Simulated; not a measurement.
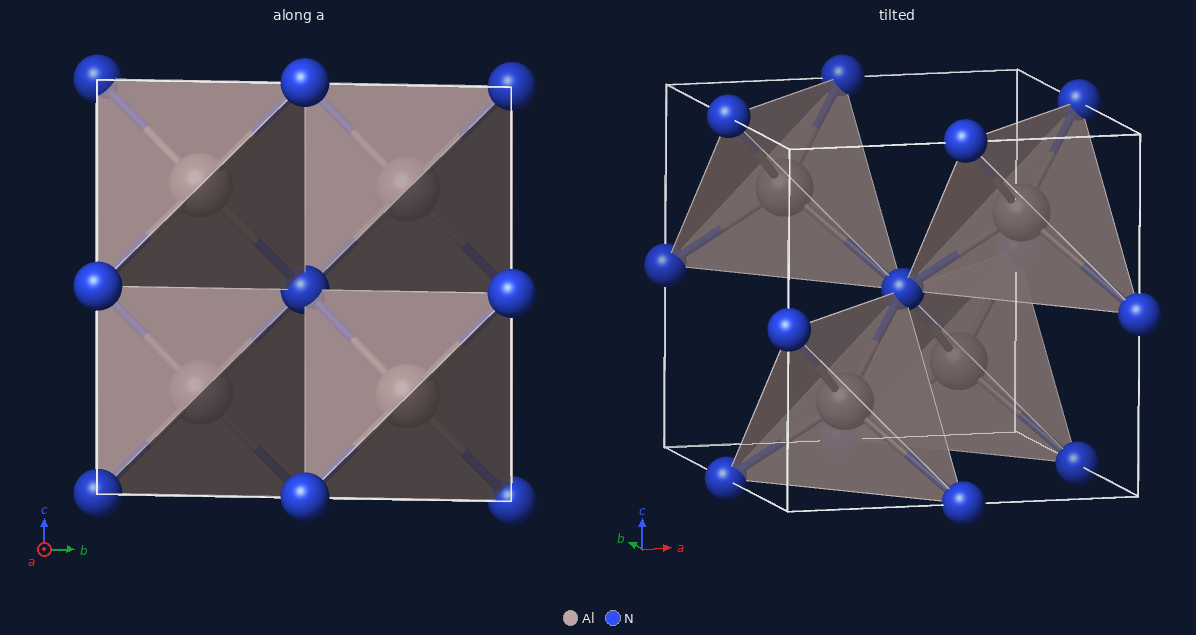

A polyhedral rendering, viewed along the a axis and slightly off an axis. The lines enclose the drawn cell (a repeat of the simulation cell); boundary atoms appear with their images.

AlN, a = 4.42 Å, b = 4.42 Å, c = 4.42 Å, α = 91.00°, β = 91.00°, γ = 91.00°.

All computed values are from the program, DFT, r2SCAN, plane waves, PAW. Settings: E_cut = 500 eV, k-points about 0.31 Å⁻¹ apart, no spin polarisation.

Q: How large a gap does the method give, if there is one?

A: An insulator at this level, with a gap of 3.77 eV, indirect; the smallest direct gap is 4.38 eV.

Q: Estimate ε∞.

A: ε∞ averages 4.3.

Provenance: a structure type filled with these elements by a generator (whether the compound takes this form wasn't checked). The cell was then strained or its atoms displaced on purpose. It went into a calculation with the program.

The run behind this (2 atoms in its input) took 14 s of wall time on 2 threads of AMD EPYC 7R13 (Zen 3), with a peak memory of 0.7 GiB. The host was shared with other jobs. The program was a development build.
